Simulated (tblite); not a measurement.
## Run report: C2H5NOSi, molecular dynamics (part 1 of 2)

System: C2H5NOSi, SMILES O[SiH2]C1=NC1.
Method: IPEA1-xTB, R-SCC (tblite 0.8.0).

The geometry comes from this level: GFN2-xTB.

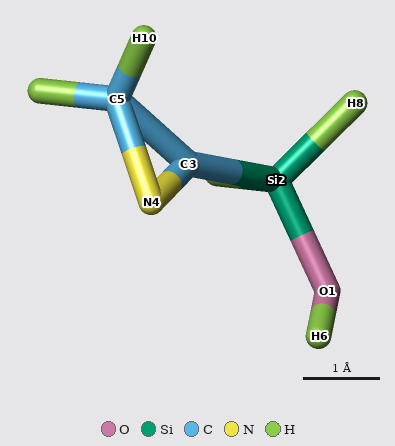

Fig. 1: The input geometry (stick view, seen at a tilt; atoms are numbered from 1 in the order of the input). Bond lengths as drawn: C–C 1.46 Å, C–H 1.08 Å, C–N 1.26 to 1.48 Å, C–Si 1.87 Å, H–O 0.95 Å, H–Si 1.46 Å and O–Si 1.62 Å.

### Input file (calc.py)
```python
import json
import numpy as np
from ase import Atoms
from ase.units import Bohr
from tblite.ase import TBLite
from ase.units import Hartree
from ase.units import Debye
from ase import units
from ase.md.velocitydistribution import MaxwellBoltzmannDistribution, Stationary, ZeroRotation
from ase.md.verlet import VelocityVerlet

atoms = Atoms(["O", "Si", "C", "N", "C", "H", "H", "H", "H", "H"], positions=Bohr * np.array([
    [-3.933257, -1.711733, -1.656704],
    [-1.800304, -1.700905, 0.535227],
    [0.708043, 0.658097, -0.228014],
    [1.469602, 2.327330, -1.749811],
    [3.088474, 1.864253, 0.484261],
    [-3.949698, -0.525230, -3.013093],
    [-0.617922, -4.190713, 0.585569],
    [-2.935746, -0.912341, 2.924956],
    [4.860413, 0.890533, 0.176935],
    [3.110414, 3.300690, 1.940654],
]))
start = atoms.get_positions()

atoms.calc = TBLite(method="IPEA1-xTB", charge=0, verbosity=0)
MaxwellBoltzmannDistribution(atoms, temperature_K=300, rng=np.random.default_rng(641))
Stationary(atoms)
ZeroRotation(atoms)
dyn = VelocityVerlet(atoms, timestep=3.0 * units.fs, trajectory="md.traj", logfile="-", loginterval=1)
dyn.run(20)
print(f"Energy: {atoms.get_potential_energy() / Hartree:.6f} Eh")
print(f"Dipole: {np.linalg.norm(atoms.get_dipole_moment()) / Debye:.4f} D")
print("Charges:", np.round(atoms.get_charges(), 4))
print("Final positions (angstrom):")
for a in atoms:
    print(f"{a.symbol:<2} {a.x:12.6f} {a.y:12.6f} {a.z:12.6f}")
json.dump(dict(energy=atoms.get_potential_energy(), forces=atoms.get_forces().tolist(), dipole=atoms.get_dipole_moment().tolist(), charges=atoms.get_charges().tolist(),
               symbols=atoms.get_chemical_symbols(), start=start.tolist(), final=atoms.positions.tolist()), open("results.json", "w"))
```

Machine: 1 thread of Intel Xeon @ 2.50GHz (Skylake/Cascade Lake), 16 GiB of memory available, shared host.

Run as:
```bash
python calc.py
```

### The program's output
```
Time[ps]      Etot[eV]     Epot[eV]     Ekin[eV]    T[K]
0.0000        -491.4085    -491.9051       0.4966   384.2
0.0030        -491.2608    -491.7286       0.4678   361.9
0.0060        -489.9034    -491.1075       1.2041   931.5
0.0090        -483.9133    -486.0906       2.1773  1684.4
0.0120        -484.9246    -485.6712       0.7466   577.6
0.0150        -482.8971    -484.8570       1.9600  1516.3
0.0180        -474.8148    -482.0237       7.2089  5577.1
0.0210        -480.1633    -484.2184       4.0551  3137.2
0.0240        -480.4243    -483.0495       2.6252  2031.0
0.0270        -481.2282    -484.0556       2.8274  2187.4
0.0300        -481.3136    -484.1425       2.8288  2188.5
0.0330        -480.5946    -483.5272       2.9327  2268.8
0.0360        -478.0756    -481.0622       2.9865  2310.5
0.0390        -477.2147    -479.7672       2.5526  1974.8
0.0420        -479.7914    -482.3390       2.5476  1970.9
0.0450        -426.5525    -471.6305      45.0781  34874.0
0.0480        -274.5142    -460.5877     186.0735  143952.9
0.0510        -266.6377    -465.6183     198.9806  153938.4
0.0540        -265.8967    -458.1250     192.2283  148714.5
0.0570        -266.3148    -456.9128     190.5980  147453.2
0.0600        -266.3909    -457.8997     191.5089  148157.9
Energy: -16.827504 Eh
Dipole: 17.1013 D
Charges: [-0.3502  0.1603  0.0426 -0.2083  0.0476  0.1712 -0.0534  0.0025  0.0855
  0.1022]
Final positions (angstrom):
O     -2.086809    -1.136991    -0.884538
Si    -1.257714    -0.912022     0.336177
C      0.155833     0.164140    -0.251670
N      0.742220     3.022452    -1.259726
C      0.869589    -0.307836    -1.283623
H     -3.756776    -3.377784    -1.263497
H     -0.294761    -1.829651     0.974104
H     -1.730370    -0.139031     1.513377
H     23.921526    -4.355329    15.696859
H      2.905755     5.674499     7.660098
```

### Trajectory as extended XYZ (Å, eV, eV/Å), 21 frames, from step=0 to step=20
```
10
Properties=species:S:1:pos:R:3:forces:R:3 step=0 time_fs=0.0 energy=-491.90511 temperature=384.2
O    -2.0814   -0.9058   -0.8767    1.5001   0.5593   0.8890
Si   -0.9527   -0.9001    0.2832   -0.8475  -0.3622  -0.3865
C     0.3747    0.3483   -0.1207   -1.0068  -1.2764   0.7371
N     0.7777    1.2316   -0.9260    0.4359   0.5875  -0.3756
C     1.6343    0.9865    0.2563    0.5745   0.2699   0.2359
H    -2.0901   -0.2779   -1.5945   -0.6611  -0.2827  -0.3375
H    -0.3270   -2.2176    0.3099   -0.2915   0.6035   0.0869
H    -1.5535   -0.4828    1.5478    0.3414  -0.2689  -0.5472
H     2.5720    0.4713    0.0936   -0.0570   0.1346  -0.1171
H     1.6460    1.7467    1.0270    0.0120   0.0352  -0.1849
10
Properties=species:S:1:pos:R:3:forces:R:3 step=1 time_fs=3.0 energy=-491.72861 temperature=361.9
O    -2.0646   -0.9162   -0.8723    0.8031   2.1657  -1.3288
Si   -0.9492   -0.8944    0.2883   -1.0740   0.0881  -0.5072
C     0.3612    0.3488   -0.1410   -1.3020  -1.1510   0.6058
N     0.7844    1.2576   -0.9112    0.4107   0.2777  -1.1779
C     1.6231    0.9597    0.2353    2.0166   0.7531   2.7062
H    -2.1884   -0.2723   -1.6356   -0.1815  -2.0223   1.8416
H    -0.3317   -2.1926    0.3129   -0.1284   0.2041   0.1363
H    -1.5536   -0.4305    1.5339    0.3611  -0.3313  -0.4855
H     2.5656    0.3541    0.1971   -1.2698   1.2482  -0.5373
H     1.5924    1.7391    1.0510    0.3644  -1.2323  -1.2532
10
Properties=species:S:1:pos:R:3:forces:R:3 step=2 time_fs=6.0 energy=-491.10747 temperature=931.5
O    -2.0434   -0.9147   -0.8751    4.1572  -5.4434   8.6708
Si   -0.9490   -0.8885    0.2919   -1.0893   0.4221  -1.5964
C     0.3384    0.3409   -0.1569   -0.0862   0.7841  -0.5691
N     0.7936    1.2853   -0.9038   -0.2356  -1.3796  -0.4408
C     1.6264    0.9384    0.2339   -2.3585  -0.5291  -1.0886
H    -2.3023   -0.4408   -1.5182   -3.7965   5.4896  -8.2503
H    -0.3475   -2.1499    0.3277    0.3219  -0.7607   0.1404
H    -1.5225   -0.4067    1.4782   -0.2377   0.1078   0.7321
H     2.4498    0.3446    0.2543    3.1839  -1.7346  -1.0298
H     1.5703    1.6255    0.9670    0.1408   3.0438   3.4318
10
Properties=species:S:1:pos:R:3:forces:R:3 step=3 time_fs=9.0 energy=-486.09059 temperature=1684.4
O    -1.9996   -0.9429   -0.8308   -3.3791   2.3410  -5.2195
Si   -0.9523   -0.8813    0.2905   -0.2097  -0.0441  -0.2411
C     0.3149    0.3388   -0.1770    1.2806   1.7113  -0.5621
N     0.8014    1.3046   -0.8992   -0.1562  -1.7545   0.3326
C     1.6127    0.9132    0.2246    2.8925   1.0229   4.8783
H    -2.7433   -0.1364   -2.1114    2.5079  -2.8645   4.5271
H    -0.3355   -2.1728    0.3546   -0.0428   0.0463   0.0711
H    -1.5119   -0.3736    1.4855   -0.0248   0.0347   0.5637
H     2.6083    0.1855    0.2227   -3.5936   3.3000  -0.4996
H     1.5603    1.7740    1.1788    0.7251  -3.7933  -3.8503
10
Properties=species:S:1:pos:R:3:forces:R:3 step=4 time_fs=12.0 energy=-485.67120 temperature=577.6
O    -1.9742   -0.9583   -0.8149   -3.1499   0.9495  -4.2249
Si   -0.9561   -0.8742    0.2883    0.0162  -0.1388   1.6227
C     0.3007    0.3490   -0.2011    1.3332   1.8790  -0.8646
N     0.8083    1.3129   -0.8924   -0.5221  -1.9104   0.9008
C     1.6199    0.8954    0.2506   -2.1761   1.5450   0.4078
H    -2.9683   -0.0788   -2.3147    1.6171  -1.5682   2.6992
H    -0.3272   -2.1917    0.3876   -0.2172   0.6526   0.0881
H    -1.5035   -0.3375    1.5413    0.5375  -0.3932  -0.4871
H     2.4572    0.3108    0.1482    2.3700  -1.3408  -0.7120
H     1.6128    1.5958    1.0588    0.1913   0.3254   0.5700
10
Properties=species:S:1:pos:R:3:forces:R:3 step=5 time_fs=15.0 energy=-484.85702 temperature=1516.3
O    -1.9659   -0.9686   -0.8219   -3.2273   0.9081  -4.0460
Si   -0.9599   -0.8676    0.2912    0.2100   0.4018   1.3337
C     0.2961    0.3728   -0.2315    0.0763  -0.4249   0.6315
N     0.8118    1.3094   -0.8801    0.0594   0.4989  -0.3394
C     1.6114    0.8889    0.2796    0.2926  -8.6817 -11.0477
H    -3.0539   -0.1563   -2.2854    1.7542  -1.4582   2.6260
H    -0.3377   -2.1544    0.4282    0.0624   0.1215   0.0730
H    -1.4487   -0.3353    1.5553    0.3157  -0.2318  -0.3592
H     2.5103    0.3206    0.0123   -0.3910   0.1425   0.1121
H     1.6817    1.4456    0.9879    0.8477   8.7237  11.0161
10
Properties=species:S:1:pos:R:3:forces:R:3 step=6 time_fs=18.0 energy=-482.02371 temperature=5577.1
O    -1.9751   -0.9739   -0.8509   -4.0642   1.7496  -4.5081
Si   -0.9631   -0.8597    0.2982    0.0620   0.7389  -0.7311
C     0.2921    0.3936   -0.2573   -1.8572  -4.0045   3.5444
N     0.8158    1.3089   -0.8699    1.9982   4.4223  -2.4176
C     1.6049    0.8195    0.2287    1.5076   1.4506   1.4624
H    -2.9885   -0.3594   -2.0299    3.3958  -2.2158   4.1878
H    -0.3427   -2.1066    0.4751    0.3344  -0.6672  -0.0902
H    -1.3668   -0.3531    1.5382   -0.3800   0.3787   0.7592
H     2.5297    0.3426   -0.1140   -0.5046   0.7096   1.2900
H     1.8237    2.0469    1.8660   -0.4919  -2.5622  -3.4970
10
Properties=species:S:1:pos:R:3:forces:R:3 step=7 time_fs=21.0 energy=-484.21845 temperature=3137.2
O    -2.0063   -0.9698   -0.9043    9.0087  -2.5552   8.3561
Si   -0.9661   -0.8495    0.3029   -0.8407  -0.4179  -1.2543
C     0.2746    0.3854   -0.2575    0.2708  -1.3587   1.6462
N     0.8321    1.3359   -0.8746    0.6844   1.7217  -0.3463
C     1.6094    0.7606    0.1883   -3.3196   1.9044   0.0307
H    -2.6305   -0.7534   -1.4137   -8.4897   2.5224  -6.9469
H    -0.3190   -2.1163    0.5142   -0.0983   0.0811  -0.3106
H    -1.3176   -0.3382    1.5866   -0.3987   0.1479   0.0188
H     2.5056    0.4258   -0.1291    3.3664  -1.1442   0.0503
H     1.9233    2.4275    2.4429   -0.1834  -0.9013  -1.2441
10
Properties=species:S:1:pos:R:3:forces:R:3 step=8 time_fs=24.0 energy=-483.04953 temperature=2031.0
O    -1.9887   -0.9795   -0.9124   -5.3925   0.4703  -1.2811
Si   -0.9717   -0.8406    0.3038   -1.2425  -0.9373  -0.0724
C     0.2591    0.3673   -0.2458    2.4042   1.6209  -0.7285
N     0.8527    1.3736   -0.8815   -0.8237  -1.4328   1.5692
C     1.5899    0.7155    0.1482    4.6922  -0.1758  -2.1923
H    -3.0038   -0.9301   -1.3959    5.8859  -0.4436   2.6942
H    -0.3037   -2.1190    0.5265   -0.2762   0.4887  -0.3208
H    -1.3027   -0.3106    1.6366   -0.1530  -0.2109  -0.9065
H     2.7715    0.4104   -0.1399   -5.0235   0.9680   1.7077
H     2.0071    2.7305    2.9126   -0.0709  -0.3475  -0.4697
10
Properties=species:S:1:pos:R:3:forces:R:3 step=9 time_fs=27.0 energy=-484.05555 temperature=2187.4
O    -2.0003   -0.9866   -0.9274    3.1519   0.7037   2.6988
Si   -0.9811   -0.8346    0.3044   -1.1625  -0.5743  -0.7330
C     0.2610    0.3610   -0.2394    3.2461   1.2114   0.4523
N     0.8682    1.4024   -0.8787   -0.0448  -0.4392   0.9043
C     1.6043    0.6691    0.0922   -4.2283   0.5097  -2.3022
H    -2.8701   -1.1450   -1.1460   -2.6538  -0.5270  -1.1379
H    -0.3122   -2.0796    0.5112    0.0793  -0.2115  -0.0835
H    -1.3011   -0.3012    1.6085   -0.4027  -0.0535  -0.3771
H     2.6047    0.4784   -0.0036    2.0419  -0.4511   0.7932
H     2.0848    3.0035    3.3418   -0.0272  -0.1683  -0.2148
10
Properties=species:S:1:pos:R:3:forces:R:3 step=10 time_fs=30.0 energy=-484.14249 temperature=2188.5
O    -1.9948   -0.9900   -0.9278   -4.0703  -1.7034   1.1567
Si   -0.9941   -0.8304    0.3028   -0.0250  -0.2222  -1.5700
C     0.2863    0.3634   -0.2296   -0.7789  -1.4313   0.9688
N     0.8834    1.4284   -0.8703    1.6071   0.4469   0.4703
C     1.5881    0.6264    0.0196   -0.7672   1.3128  -2.2385
H    -2.9650   -1.4053   -0.9942    4.0469   1.8675  -0.2493
H    -0.3139   -2.0584    0.4888    0.3043  -0.5033   0.1716
H    -1.3341   -0.2964    1.5479   -0.7139   0.3291   0.7323
H     2.6137    0.5075    0.2011    0.4039  -0.0012   0.6723
H     2.1602    3.2621    3.7525   -0.0069  -0.0948  -0.1141
```

Cost: the tblite run behind this (10 atoms in its input) needed 1.2 s on one thread of Intel Xeon Platinum 8259CL (Skylake/Cascade Lake). The machine was shared with other jobs, which can slow a run.
